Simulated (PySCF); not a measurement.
**Atomic calculation for Br²⁺**

- system: Br²⁺, configuration 1s2 2s2 2p6 3s2 3p6 3d10 4s1 4p4, multiplicity 2.
- method: unrestricted M06-2X, aug-cc-pVTZ-PP with ECP10, scalar-relativistic core potential (PySCF)

### Input file
```python
from pyscf import gto, scf, dft, mp, cc
mol = gto.M(atom="Br 0 0 0", charge=2, spin=1, symmetry="D2h",
            basis="aug-cc-pVTZ-PP",
            ecp="aug-cc-pVTZ-PP")
mf = dft.UKS(mol, xc="M062X")
mf.irrep_nelec = {'Ag': (3, 4), 'B1g': (1, 1), 'B2g': (1, 1), 'B3g': (1, 1), 'B1u': (2, 1), 'B2u': (2, 2), 'B3u': (2, 1)}
mf.kernel()
```

The script is an equivalent of what the driver set up; the driver started from orbitals of its own, so the log can be shorter than this script's would be, and it computed the properties (radii, ⟨L²⟩, response) afterwards. It held the occupations shell by shell, which the script's counts by irreducible representation don't always enforce.

Hardware: 1 CPU thread, shared host.

### The program's output (extracts)
```
damping factor = 0
level_shift factor = 0
DIIS = <class 'pyscf.scf.diis.CDIIS'>
diis_start_cycle = 1
diis_space = 10
diis_damp = 0
SCF conv_tol = 1e-09
SCF conv_tol_grad = None
number electrons alpha = 12  beta = 11
XC functionals = M062X
    Y. Zhao and D. G. Truhlar.,  Theor. Chem. Acc. 120, 215 (2008)
    Y. Zhao and D. G. Truhlar.,  Theor. Chem. Acc. 120, 215 (2008)
cycle= 1 E= -415.16349871997  delta_E= -0.00635  |g|= 0.0172  |ddm|= 0.326
cycle= 2 E= -415.163597718716  delta_E= -9.9e-05  |g|= 0.00646  |ddm|= 0.0231
cycle= 3 E= -415.163604776962  delta_E= -7.06e-06  |g|= 0.00109  |ddm|= 0.00717
cycle= 4 E= -415.163605195527  delta_E= -4.19e-07  |g|= 6.1e-05  |ddm|= 0.00116
cycle= 5 E= -415.163605198087  delta_E= -2.56e-09  |g|= 1.39e-05  |ddm|= 0.000154
cycle= 6 E= -415.163605198462  delta_E= -3.75e-10  |g|= 1.4e-05  |ddm|= 9.14e-05
converged SCF energy = -415.163605198462  <S^2> = 1.7505208  2S+1 = 2.8287953
```

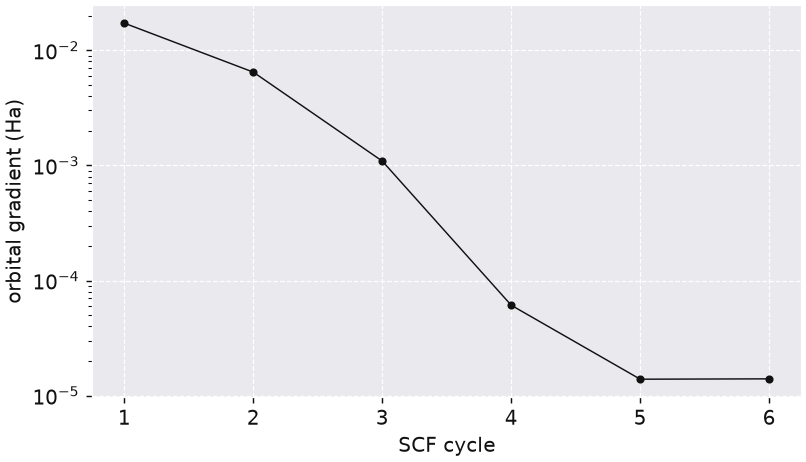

Figure 1. Convergence: orbital gradient against the SCF cycle. The residual falls almost steadily, with no more than small rises or pauses. It goes from 0.017 to 1.4×10⁻⁵ in 6 steps.

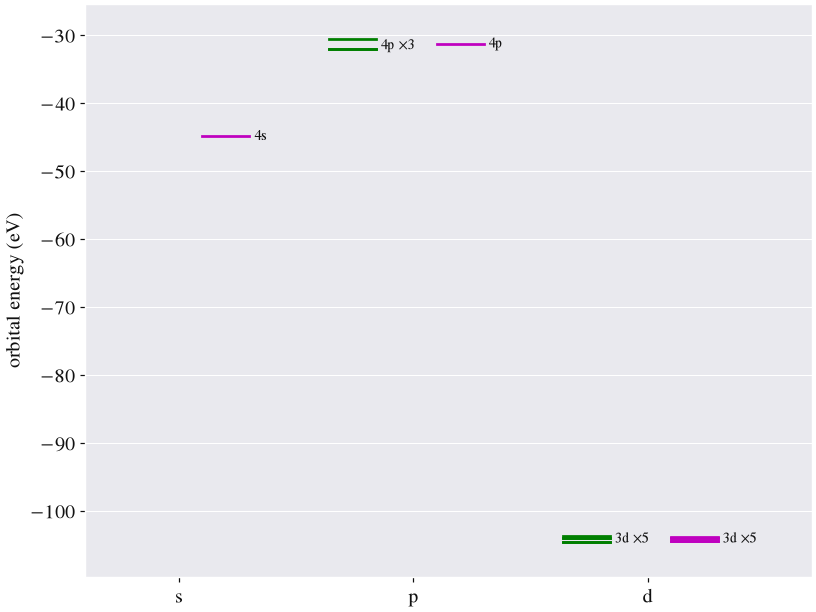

Figure 2. Orbital energies of the mean field, from the top down to −104.5 eV, by angular momentum, α spin at the left of each column and β at the right; ×n counts the orbitals under one label. Empty levels that the record names by l alone aren't drawn. The highest filled orbital is 4p α at −30.6 eV, the lowest empty one s α at −40.6 eV.

### Key numbers

- outcome: converged
- total energy (valence electrons, under a core potential): −415.163605 hartree
- ⟨S²⟩: 1.751
- ⟨L²⟩: 2.01
- SCF iterations: 6
- CPU time: 1.9 s (integrals apart)

### Notes

The driver held the occupations shell by shell, and empty s levels lie below the filled 4p. This is not the ground configuration of the species. ⟨S²⟩ is 1.75 where a pure state of this multiplicity has 0.75, so the determinant is spin-contaminated.
